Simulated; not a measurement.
# Hf2Mo: one candidate structure

Where does Hf2Mo go from the start given, CaC2 type (I4/mmm, No. 139)?

Program: an electronic-structure code. Level of theory: DFT PBE, scalar-relativistic, plane waves, PAW. These are calculated values, not measurements.

1 further run of the same task is left out (it didn't finish).

## 1. The starting structure

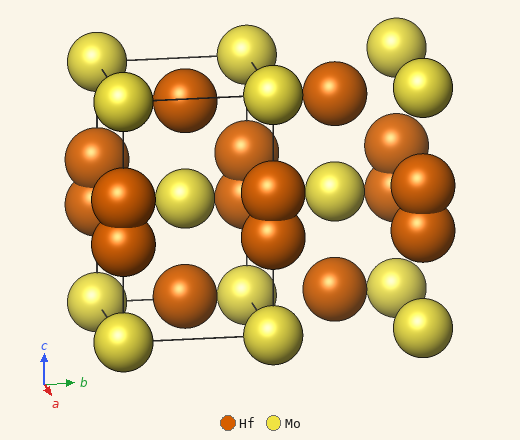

The starting structure, seen slightly off an axis (hafnium orange, molybdenum yellow). 1×2×1 cells are drawn. Atoms on the faces are drawn again on the opposite ones. The cell drawn here is the conventional one.

Structure file:

```
CELL_PARAMETERS angstrom
-2.05242 2.05242 3.36619
2.05242 -2.05242 3.36619
2.05242 2.05242 -3.36619
ATOMIC_POSITIONS crystal
Hf 0.59300 0.59300 0.00000
Hf 0.40700 0.40700 0.00000
Mo 0.00000 0.00000 0.00000
```

## 2. Quick check of gap, pressure and forces

input.yaml reads:

```yaml
crystal:
  lattice:
    - [-2.0524240919, 2.0524240919, 3.366186557]
    - [2.0524240919, -2.0524240919, 3.366186557]
    - [2.0524240919, 2.0524240919, -3.366186557]
  atoms:
    - { symbol: Hf, position: [0.593, 0.593, 0.0] }
    - { symbol: Hf, position: [0.407, 0.407, 0.0] }
    - { symbol: Mo, position: [0.0, 0.0, 0.0] }
basis:
  ecutwfc: 420
kpoints:
  mp_grid: { grid: [6, 6, 6] }
hamiltonian:
  xc: pbe
scf:
  occupations: { method: gaussian, width: 0.1 }
  lower_state_search: "off"
output:
  forces: true
  stress: true
  eigenvalues: true
```

Started as:

```console
$ dft run input.yaml --threads 1 --pin off --max-ram 2560MiB --backend cpu --events-out ev --progress --plain --runs-dir out
```

The program printed (excerpt; [...] marks lines left out):

```text
Warning: RAYON_NUM_THREADS=1 ignored (pool sized by the plan → 1); use --threads N
[...]
Pseudopotentials: kind: paw
Pseudopotential: Hf, paw, valence charge 26, recommended cutoff 420 eV (normal), Hf.paw
Pseudopotential: Mo, paw, valence charge 14, recommended cutoff 420 eV (normal), Mo.paw
Functional definition: PBE
[...]
Crystal: 3 atoms, lattice volume = 56.719 Å³
Basis set: ecut = 420 eV, 1095 PW (Γ), exchange–correlation on 60×60×60 points (8 copies of the dense FFT grid, shifted against one another)
Bands: 40, of which v1, the nominal top of the filled ones, is band 33 counted from 1 (32 counted from 0)
Symmetry: 16 space group operations
Space group: I4/mmm (ITA 139), of the structure as read, at distance tolerance 3.8e-5 Å
k-points: 30 of 216
[...]
SCF iter   1: F=—  HF=-46506.768526 eV  |F-HF|=—  |Δ(HF+E_count)|=         —  Δρ=6.28e0  dr2=2.29e4  ethr=1.77e-3  ⟨swp⟩=93.0  Hψ=77984  notcnv=198  defer=628
[...]
SCF iter  20: F=-36271.505842 eV  HF=-36271.505842 eV  |F-HF|=1.98e-8  |Δ(HF+E_count)|=   3.85e-8  Δρ=4.46e-6  dr2=2.21e-8  ethr=8.27e-11  ⟨swp⟩=7.2  Hψ=7927  notcnv=0
[...]
SCF converged after 20 iterations
Free energy (F): -36271.505842 eV
[...]
E sigma→0 (E₀):  -36271.494766 eV
Entropy (-TS):   -0.022152 eV (-7.384 meV/atom)
Fermi energy:    20.106351 eV
[...]
--- Forces (eV/Å), atoms counted from 1 ---
  atom   1  Hf    -0.00000000     0.00000000   650.73106681
  atom   2  Hf     0.00000000     0.00000000  -650.73106681
  atom   3  Mo    -0.00000000     0.00000000     0.00000000
[...]
--- Stress (GPa, compression-positive) ---
       -7.605492      -0.000000       0.000000
       -0.000000      -7.605492      -0.000000
        0.000000       0.000000    2290.559215
  P = ⅓ Tr σ = 758.4494 GPa (7584.494 kbar)
--- Band table (eV; the first three rows and the last of 30) ---
[...]
```

Run time: 61 s. Hardware: 1 thread of Arm Neoverse N1, shared host; peak memory 0.38 GiB.

Read-out: pressure 758.4 GPa, largest force 650.73 eV/Å, gap on this mesh none (metal). Stress or forces are large, so a loose relaxation on a coarse mesh comes first.

## 3. Coarse relaxation

input.yaml, as its differences from that of step 2:

```diff
@@ -22 +22,6 @@
   eigenvalues: true
+relax:
+  adjacent_minimum: "off"
+  f_tol: 0.04
+  max_steps: 70
+  cell: { stress_tol: 0.4 }
```

Started as:

```console
$ dft run input.yaml --threads 1 --pin off --max-ram 2560MiB --backend cpu --events-out ev --progress --plain --runs-dir out
```

The program printed:

```text
Warning: RAYON_NUM_THREADS=1 ignored (pool sized by the plan → 1); use --threads N
Engine: dft, aarch64-unknown-linux-gnu
[... 4 set-up lines as earlier in the session ...]
  parameter kappa = 0.804
  parameter beta = 0.06672455060314922
  exchange = pbe_x(kappa = kappa, mu = beta*pi^2/3)
  correlation = pbe_c(beta = beta)
Crystal: 3 atoms, lattice volume = 56.719 Å³
Basis set: ecut = 420 eV, 1095 PW (Γ), exchange–correlation on 60×60×60 points (8 copies of the dense FFT grid, shifted against one another)
Bands: 40, of which v1, the nominal top of the filled ones, is band 33 counted from 1 (32 counted from 0)
[... 2 set-up lines as earlier in the session ...]
k-points: 30 of 216
Non-local potential: Hf, projectors of the file, l = 0: 3, l = 1: 2, l = 2: 2, l = 3: 3
Non-local potential: Mo, projectors of the file, l = 0: 3, l = 1: 2, l = 2: 2, l = 3: 1
PAW form: soft (Blöchl's): semilocal exchange-correlation on the pseudo side does not see the compensation charge
PAW one-centre angular grid: Hf, 590 points (default); XC on 64 Gauss nodes
PAW one-centre angular grid: Mo, 590 points (default); XC on 64 Gauss nodes
Initial density: superposition of atomic densities (neutral atoms: chi_scale 0, normalization atom), corrected by the library's trained network
Initial wavefunctions: pseudopotential atomic-orbital guess
Functional: x = pbe(κ = 0.804, μ = 0.2195149727645171), c = pbe(β = 0.06672455060314922)
SCF iter   1: F=—  HF=-46506.768526 eV  |F-HF|=—  |Δ(HF+E_count)|=         —  Δρ=6.28e0  dr2=2.29e4  ethr=1.77e-3  ⟨swp⟩=93.0  Hψ=77984  notcnv=198  defer=628
preconditioner: auto → LDOS  [metal: Δε(μ)=0.042 eV  Ē_g=26.671 eV  σ=0.100 eV  W_gap=0.23  n_scr=14 (ndim 8)  ℏωp=38.2 eV  f_vac=0.522  D(μ)=3.14/eV (n_scr^D=26)  β→1.0]
SCF iter   2: F=—  HF=-50328.927230 eV  |F-HF|=—  |Δ(HF+E_count)|=    3.82e3  Δρ=5.38e0  dr2=1.66e4  ethr=1.77e-3  ⟨swp⟩=20.4  Hψ=28991  notcnv=0  defer=122
preconditioner: auto → none  [insulator: Δε(μ)=30.120 eV  Ē_g=63.416 eV  σ=0.100 eV  W_gap=1.00  n_scr=14 (ndim 8)  ℏωp=9.9 eV  f_vac=0.204  D(μ)=0.00/eV (n_scr^D=0)  ε∞_Penn≈1.0  β→0.5]
SCF iter   3: F=—  HF=-37710.127797 eV  |F-HF|=—  |Δ(HF+E_count)|=    1.26e4  Δρ=1.71e0  dr2=1.81e3  ethr=1.77e-3  ⟨swp⟩=17.9  Hψ=17629  notcnv=0  defer=72
SCF iter   4: F=—  HF=-37513.108532 eV  |F-HF|=—  |Δ(HF+E_count)|=    1.97e2  Δρ=2.85e0  dr2=6.45e3  ethr=1.77e-3  ⟨swp⟩=28.5  Hψ=31427  notcnv=0  defer=195  recentre
SCF iter   5: F=—  HF=-36980.773117 eV  |F-HF|=—  |Δ(HF+E_count)|=    5.32e2  Δρ=1.24e0  dr2=1.27e3  ethr=1.77e-3  ⟨swp⟩=16.0  Hψ=19015  notcnv=0  defer=51
SCF iter   6: F=—  HF=-36409.137677 eV  |F-HF|=—  |Δ(HF+E_count)|=    5.72e2  Δρ=6.70e-1  dr2=3.38e2  ethr=1.77e-3  ⟨swp⟩=11.2  Hψ=8668  notcnv=0  defer=72
SCF iter   7: F=—  HF=-36328.029065 eV  |F-HF|=—  |Δ(HF+E_count)|=    8.11e1  Δρ=4.48e-1  dr2=1.34e2  ethr=1.77e-3  ⟨swp⟩=11.7  Hψ=8115  notcnv=0  defer=55
SCF iter   8: F=—  HF=-36295.199951 eV  |F-HF|=—  |Δ(HF+E_count)|=    3.28e1  Δρ=2.91e-1  dr2=9.03e1  ethr=1.77e-3  ⟨swp⟩=12.0  Hψ=9514  notcnv=0  defer=38
SCF iter   9: F=—  HF=-36289.424189 eV  |F-HF|=—  |Δ(HF+E_count)|=    5.78e0  Δρ=2.79e-1  dr2=6.43e1  ethr=1.77e-3  ⟨swp⟩=6.7  Hψ=3630  notcnv=0  defer=48
SCF iter  10: F=—  HF=-36278.171519 eV  |F-HF|=—  |Δ(HF+E_count)|=    1.13e1  Δρ=1.76e-1  dr2=3.04e1  ethr=1.77e-3  ⟨swp⟩=6.2  Hψ=4595  notcnv=0  defer=46
SCF iter  11: F=—  HF=-36272.311033 eV  |F-HF|=—  |Δ(HF+E_count)|=    5.86e0  Δρ=7.51e-2  dr2=6.25e0  ethr=1.77e-3  ⟨swp⟩=7.0  Hψ=5235  notcnv=0  defer=47
SCF iter  12: F=—  HF=-36271.743251 eV  |F-HF|=—  |Δ(HF+E_count)|=   5.68e-1  Δρ=2.79e-2  dr2=7.84e-1  ethr=1.77e-3  ⟨swp⟩=5.5  Hψ=2826  notcnv=0  defer=38
SCF iter  13: F=—  HF=-36271.611532 eV  |F-HF|=—  |Δ(HF+E_count)|=   1.32e-1  Δρ=3.13e-2  dr2=1.15e0  ethr=1.19e-3  ⟨swp⟩=4.3  Hψ=2538  notcnv=0  defer=36
SCF iter  14: F=—  HF=-36271.509090 eV  |F-HF|=—  |Δ(HF+E_count)|=   1.02e-1  Δρ=5.62e-3  dr2=1.77e-2  ethr=1.19e-3  ⟨swp⟩=3.3  Hψ=1755  notcnv=0  defer=36
SCF iter  15: F=—  HF=-36271.508599 eV  |F-HF|=—  |Δ(HF+E_count)|=   4.91e-4  Δρ=5.08e-3  dr2=2.69e-2  ethr=2.68e-5  ⟨swp⟩=3.5  Hψ=2666  notcnv=0  defer=37
SCF iter  16: F=—  HF=-36271.506624 eV  |F-HF|=—  |Δ(HF+E_count)|=   1.98e-3  Δρ=2.59e-3  dr2=7.07e-3  ethr=2.68e-5  ⟨swp⟩=1.3  Hψ=1170  notcnv=0  defer=37
SCF iter  17: F=—  HF=-36271.506115 eV  |F-HF|=—  |Δ(HF+E_count)|=   5.09e-4  Δρ=7.66e-4  dr2=6.06e-4  ethr=1.07e-5  ⟨swp⟩=1.7  Hψ=1305  notcnv=0  defer=37
SCF iter  18: F=—  HF=-36271.506252 eV  |F-HF|=—  |Δ(HF+E_count)|=   1.37e-4  Δρ=7.21e-5  dr2=3.01e-6  ethr=9.18e-7  ⟨swp⟩=3.6  Hψ=2205  notcnv=0  defer=37
SCF iter  19: F=—  HF=-36271.505834 eV  |F-HF|=—  |Δ(HF+E_count)|=   4.18e-4  Δρ=3.09e-5  dr2=7.51e-7  ethr=4.56e-9  ⟨swp⟩=8.0  Hψ=4274  notcnv=1  defer=37
SCF iter  20: F=-36271.505842 eV  HF=-36271.505842 eV  |F-HF|=7.60e-9  |Δ(HF+E_count)|=   7.90e-6  Δρ=6.24e-6  dr2=1.06e-8  ethr=1.52e-10  ⟨swp⟩=34.0  Hψ=18946  notcnv=0
SCF 1 converged in 20 iterations: F = -36271.505842 eV  dr2 = 1.06e-8
relax step   1: F+E_penalty+E_count = -36271.50584184 eV  Δ(F+E_penalty+E_count) = +0.000e0 eV  max|allowed force component| = 6.507e2 eV/Å  Δτ_max = 0.0000 Å  P = +758.450 GPa  Ω = 56.719 Å³  (20 SCF iters, dr2 threshold 1.00e-7 eV, accepted)
[... from here on, the SCF cycles and remarks between the steps are left out ...]
relax step   2: F+E_penalty+E_count = -36381.03204322 eV  Δ(F+E_penalty+E_count) = -1.095e2 eV  max|allowed force component| = 7.386e1 eV/Å  Δτ_max = 0.1947 Å  P = +113.145 GPa  Ω = 57.645 Å³  energy of the carried Pulay correction = -3.007e-2 eV  (10 SCF iters, dr2 threshold 3.00e-7 eV, accepted)
relax step   3: F+E_penalty+E_count = -36385.44698947 eV  Δ(F+E_penalty+E_count) = -4.415e0 eV  max|allowed force component| = 5.317e1 eV/Å  Δτ_max = 0.0102 Å  P = +83.750 GPa  Ω = 57.677 Å³  energy of the carried Pulay correction = -3.111e-2 eV  (8 SCF iters, dr2 threshold 3.00e-7 eV, accepted)
relax step   4: F+E_penalty+E_count = -36391.83676963 eV  Δ(F+E_penalty+E_count) = -6.390e0 eV  max|allowed force component| = 2.447e1 eV/Å  Δτ_max = 0.0417 Å  P = +39.793 GPa  Ω = 58.662 Å³  energy of the carried Pulay correction = -6.256e-2 eV  (9 SCF iters, dr2 threshold 3.00e-7 eV, accepted)
relax step   5: F+E_penalty+E_count = -36394.83626571 eV  Δ(F+E_penalty+E_count) = -2.999e0 eV  max|allowed force component| = 1.259e1 eV/Å  Δτ_max = 0.0405 Å  P = +22.926 GPa  Ω = 58.346 Å³  energy of the carried Pulay correction = -5.253e-2 eV  (8 SCF iters, dr2 threshold 3.00e-7 eV, accepted)
relax step   6: F+E_penalty+E_count = -36396.56254288 eV  Δ(F+E_penalty+E_count) = -1.726e0 eV  max|allowed force component| = 6.140e0 eV/Å  Δτ_max = 0.0462 Å  P = +13.891 GPa  Ω = 58.431 Å³  energy of the carried Pulay correction = -5.523e-2 eV  (8 SCF iters, dr2 threshold 3.00e-7 eV, accepted)
relax step   7: F+E_penalty+E_count = -36397.48402686 eV  Δ(F+E_penalty+E_count) = -9.215e-1 eV  max|allowed force component| = 3.012e0 eV/Å  Δτ_max = 0.0451 Å  P = +7.166 GPa  Ω = 59.413 Å³  energy of the carried Pulay correction = -8.618e-2 eV  (8 SCF iters, dr2 threshold 3.00e-7 eV, accepted)
relax step   8: F+E_penalty+E_count = -36398.04607307 eV  Δ(F+E_penalty+E_count) = -5.620e-1 eV  max|allowed force component| = 1.113e0 eV/Å  Δτ_max = 0.0461 Å  P = +5.320 GPa  Ω = 58.914 Å³  energy of the carried Pulay correction = -7.052e-2 eV  (8 SCF iters, dr2 threshold 3.00e-7 eV, accepted)
relax step   9: F+E_penalty+E_count = -36398.18864372 eV  Δ(F+E_penalty+E_count) = -1.426e-1 eV  max|allowed force component| = 2.553e-2 eV/Å  Δτ_max = 0.0230 Å  P = +0.938 GPa  Ω = 59.563 Å³  energy of the carried Pulay correction = -9.086e-2 eV  (7 SCF iters, dr2 threshold 3.00e-7 eV, accepted)
relax step  10: F+E_penalty+E_count = -36398.18474906 eV  Δ(F+E_penalty+E_count) = +3.895e-3 eV  max|allowed force component| = 2.123e-2 eV/Å  Δτ_max = 0.0008 Å  P = -0.054 GPa  Ω = 59.768 Å³  energy of the carried Pulay correction = -9.724e-2 eV  (7 SCF iters, dr2 threshold 3.00e-7 eV, accepted)
relax step  11: F+E_penalty+E_count = -36398.39813618 eV  Δ(F+E_penalty+E_count) = -2.134e-1 eV  max|allowed force component| = 8.565e-2 eV/Å  Δτ_max = 0.0000 Å  P = -0.757 GPa  Ω = 59.768 Å³  stress off target by 6.36e0 GPa  SCF on the basis re-selected at this cell (its energy is not comparable with the rows above)  (7 SCF iters)
relax step  12: F+E_penalty+E_count = -36398.48349060 eV  Δ(F+E_penalty+E_count) = -8.535e-2 eV  max|allowed force component| = 9.287e-3 eV/Å  Δτ_max = 0.0164 Å  P = +0.345 GPa  Ω = 59.235 Å³  energy of the carried Pulay correction = +1.311e-4 eV  (6 SCF iters, dr2 threshold 3.00e-7 eV, accepted)
relax step  13: F+E_penalty+E_count = -36398.56581541 eV  Δ(F+E_penalty+E_count) = -8.232e-2 eV  max|allowed force component| = 1.569e-1 eV/Å  Δτ_max = 0.0180 Å  P = -1.033 GPa  Ω = 59.838 Å³  energy of the carried Pulay correction = -5.748e-5 eV  (7 SCF iters, dr2 threshold 3.00e-7 eV, accepted)
relax step  14: F+E_penalty+E_count = -36398.67375609 eV  Δ(F+E_penalty+E_count) = -1.079e-1 eV  max|allowed force component| = 1.370e-1 eV/Å  Δτ_max = 0.0268 Å  P = +1.140 GPa  Ω = 59.146 Å³  energy of the carried Pulay correction = +1.080e-4 eV  (7 SCF iters, dr2 threshold 3.00e-7 eV, accepted)
relax step  15: F+E_penalty+E_count = -36398.72601464 eV  Δ(F+E_penalty+E_count) = -5.226e-2 eV  max|allowed force component| = 2.383e-1 eV/Å  Δτ_max = 0.0134 Å  P = +2.292 GPa  Ω = 58.945 Å³  energy of the carried Pulay correction = +1.396e-4 eV  (7 SCF iters, dr2 threshold 3.00e-7 eV, accepted)
relax step  16: F+E_penalty+E_count = -36398.71790046 eV  Δ(F+E_penalty+E_count) = +8.114e-3 eV  max|allowed force component| = 7.909e-3 eV/Å  Δτ_max = 0.0079 Å  P = -3.431 GPa  Ω = 61.612 Å³  energy of the carried Pulay correction = -6.044e-4 eV  (7 SCF iters, dr2 threshold 3.00e-7 eV, rejected (line search))
relax step  17: F+E_penalty+E_count = -36398.71707137 eV  Δ(F+E_penalty+E_count) = +8.943e-3 eV  max|allowed force component| = 5.300e-1 eV/Å  Δτ_max = 0.0232 Å  P = +0.677 GPa  Ω = 59.187 Å³  energy of the carried Pulay correction = +6.165e-5 eV  (11 SCF iters, rejected (line search))
relax step  18: F+E_penalty+E_count = -36398.73565537 eV  Δ(F+E_penalty+E_count) = -9.641e-3 eV  max|allowed force component| = 2.628e-3 eV/Å  Δτ_max = 0.0049 Å  P = +0.327 GPa  Ω = 59.649 Å³  energy of the carried Pulay correction = -5.917e-5 eV  (10 SCF iters, accepted)
relax step  19: F+E_penalty+E_count = -36398.73779913 eV  Δ(F+E_penalty+E_count) = -2.144e-3 eV  max|allowed force component| = 1.444e-2 eV/Å  Δτ_max = 0.0032 Å  P = +0.003 GPa  Ω = 59.857 Å³  energy of the carried Pulay correction = -1.224e-4 eV  (6 SCF iters, dr2 threshold 3.00e-7 eV, accepted)
relax step  20: F+E_penalty+E_count = -36398.74164887 eV  Δ(F+E_penalty+E_count) = -3.850e-3 eV  max|allowed force component| = 1.593e-2 eV/Å  Δτ_max = 0.0000 Å  P = +0.135 GPa  Ω = 59.857 Å³  stress off target by 3.69e-1 GPa  SCF on the basis re-selected at this cell (its energy is not comparable with the rows above)  (6 SCF iters)
basis re-selected at this cell: Δ(F+E_penalty+E_count) = -3.850e-3 eV, ΔP = +0.132 GPa vs the last step (what re-selecting the basis moved, of the pressure what is left beyond the Pulay correction that the steps carried, after the strain that the cell walked since its last selection, with what the two solves' SCF thresholds leave and, on support functions, any second-order correction that the steps lacked; it is no measure of the basis error at this ecutwfc). The dense FFT grid was sized anew with the basis: this SCF ran on 40×40×40 points, the steps before it on 36×36×36, so part of this shift can come from that change (see relax.cell in the input reference). This SCF's stress stands 3.69e-1 GPa from its target on what of the cell is left free (relax.cell.stress_tol is 4.00e-1 GPa) and its largest allowed force component is 1.59e-2 eV/Å (relax.f_tol is 4.00e-2 eV/Å): within both
SCF converged after 6 iterations
Free energy (F): -36398.741649 eV
Harris-Foulkes:  -36398.741649 eV  (|F-HF|=2.91e-11)
Internal energy: -36398.719543 eV  (E = F + TS)
E sigma→0 (E₀):  -36398.730596 eV
Entropy (-TS):   -0.022106 eV (-7.369 meV/atom)
Fermi energy:    19.872010 eV
--- Per-component energies (eV) ---
  E_band       = 38.222288
  E_kinetic    = 1291.729529
  E_local      = -11069.906604  (includes V_loc(G=0)·N_el)
  E_nonlocal   = -2343.750403
  E_hartree    = 5112.172494
  E_xc         = -784.147149
  E_vxc        = -761.981911  (∫ρ·V_xc dr)
  E_paw        = -17058.068576  (= ΣΔE_a)
  E_vpaw       = 2697.785473  (= ΣTr[D̂ρ^β])
  E_aug_tail   = 0.000054  (compensation charges beyond the density's cutoff)
  E_ewald      = -11546.748887
  E_smearing   = -0.022106  (= −TS)
  E_closure    = 0.000000  (closes the sum)
  Σ components = -36398.741649   (vs F -36398.741649, Δ=0.00e0)
--- Forces (eV/Å), atoms counted from 1 ---
  atom   1  Hf     0.00000000     0.00000000    -0.01593042
  atom   2  Hf     0.00000000    -0.00000000     0.01593042
  atom   3  Mo    -0.00000000     0.00000000     0.00000000
  max |Σ_I F_I| component: 3.47e-18 eV/Å
--- Stress (GPa, compression-positive) ---
        0.017676       0.000000       0.000000
        0.000000       0.017676       0.000000
        0.000000       0.000000       0.369434
  P = ⅓ Tr σ = 0.1349 GPa (1.349 kbar)
--- Band table (eV; the first three rows and the last of 30) ---
  k-point 0: bands = ["-41.5066", "-41.4486", "-40.0817", "-14.2538", "-14.1801", "-14.1801", "-10.5109", "-10.1195", "-10.1195", "-9.9529", "-9.9529", "-9.9145", "8.5280", "8.5402", "8.5408", "8.5426", "8.5426", "8.5559", "8.5617", "8.5671", "8.5671", "8.5789", "8.5789", "8.5847", "8.5847", "8.5899", "13.0346", "17.0418", "17.4611", "17.6096", "18.8541", "20.0929", "20.2301", "20.2301", "22.6900", "22.6900", "22.7254", "22.8662", "22.8662", "23.5970"]
[... 3 lines left out ...]
--- Relaxed structure (18 steps of the walk, 16 accepted, 2 SCFs on fresh bases) ---
  F+E_penalty+E_count = -36398.74164887 eV   max|allowed force component| = 1.593e-2 eV/Å   (the final SCF, on the basis selected at the relaxed cell)
  cell:  # Å, volume = 59.8572 Å³
    - [-1.6978313788511445, 1.6978313788511445, 5.1911974756044605]
    - [1.6978313788511445, -1.6978313788511445, 5.1911974756044605]
    - [1.6978313788511445, 1.6978313788511445, -5.1911974756044605]
  atoms:
    - { symbol: Hf, position: [0.6485182482873412, 0.6485182482873412, -9.613751901975121e-35] }
    - { symbol: Hf, position: [0.35148175171265883, 0.35148175171265883, -1.6324693893028859e-34] }
    - { symbol: Mo, position: [1.0950930152059054e-18, 1.0950930152059056e-18, 1.7861719758952974e-34] }
```

Run time: 4.4 min. Hardware: 1 thread of Arm Neoverse N1, shared host; peak memory 0.43 GiB.

Relaxation path:

| step | E - E(step 1) (eV/cell) | largest force component (eV/Å) | pressure (GPa) | volume (Å³) |
| --- | --- | --- | --- | --- |
| 1 | 0.0000 | 650.7312 | 758.45 | 56.72 |
| 2 | -109.5262 | 73.8646 | 113.15 | 57.65 |
| 3 | -113.9411 | 53.1741 | 83.75 | 57.68 |
| 4 | -120.3309 | 24.4668 | 39.79 | 58.66 |
| 5 | -123.3304 | 12.5934 | 22.93 | 58.35 |
| 6 | -125.0567 | 6.1401 | 13.89 | 58.43 |
| 7 | -125.9782 | 3.0115 | 7.17 | 59.41 |
| 8 | -126.5402 | 1.1130 | 5.32 | 58.91 |
| 9 | -126.6828 | 0.0255 | 0.94 | 59.56 |
| 10 | -126.6789 | 0.0212 | -0.05 | 59.77 |
| 11 | -126.8923 | 0.0856 | -0.76 | 59.77 |
| 12 | -126.9776 | 0.0093 | 0.35 | 59.24 |
| 13 | -127.0600 | 0.1569 | -1.03 | 59.84 |
| 14 | -127.1679 | 0.1370 | 1.14 | 59.15 |
| 15 | -127.2202 | 0.2383 | 2.29 | 58.95 |
| 16 | -127.2121 | 0.0079 | -3.43 | 61.61 |
| 17 | -127.2112 | 0.5300 | 0.68 | 59.19 |
| 18 | -127.2298 | 0.0026 | 0.33 | 59.65 |
| 19 | -127.2320 | 0.0144 | 0.00 | 59.86 |
| 20 | -127.2358 | 0.0159 | 0.13 | 59.86 |

Step 1 is the start. Steps 11, 20 each repeat the geometry before them on a plane-wave basis chosen anew, so the energy can jump there without any move. Steps 16, 17 were tried and not accepted. The walk judges its steps with a correction for the finite basis (Pulay term) that this column leaves out, so accepted steps can climb here and lower ones be refused.

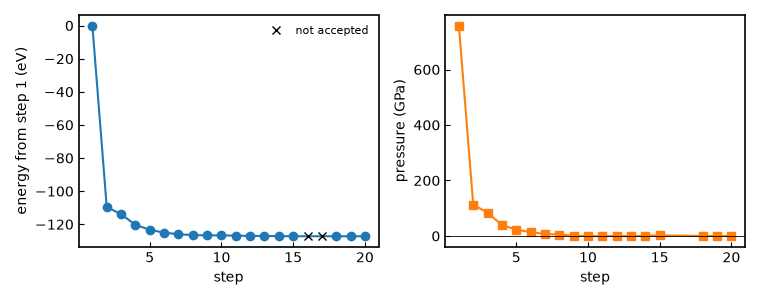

Energy and pressure along the relaxation.

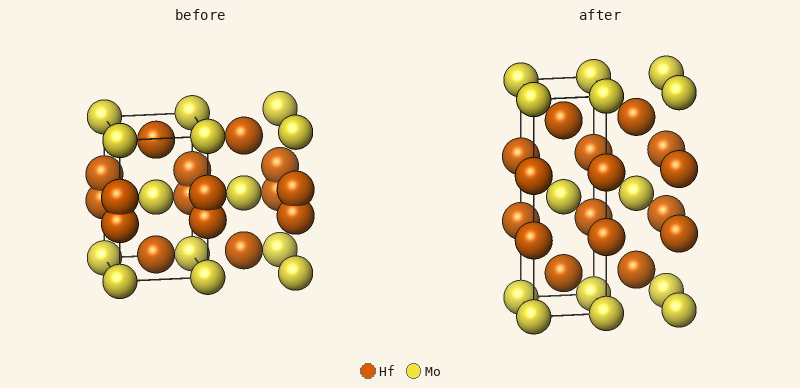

The structure before (left) and after (right) the relaxation, drawn at the same scale.

Lengths and angles in the start's conventional setting:

|  | before | after | change |
| --- | --- | --- | --- |
| a (Å) | 4.105 | 3.396 | -17.3 % |
| b (Å) | 4.105 | 3.396 | -17.3 % |
| c (Å) | 6.732 | 10.382 | +54.2 % |
| volume (Å³/atom) | 18.91 | 19.95 | +5.5 % |
| shortest distance (Å) | 1.252 | 2.854 | +127.9 % |
| space group (0.01 Å) | I4/mmm | I4/mmm | same |

The run keeps the 16 symmetry operations of the start, so it could not have lowered the symmetry.

(Part 1 of 2 ends here.)
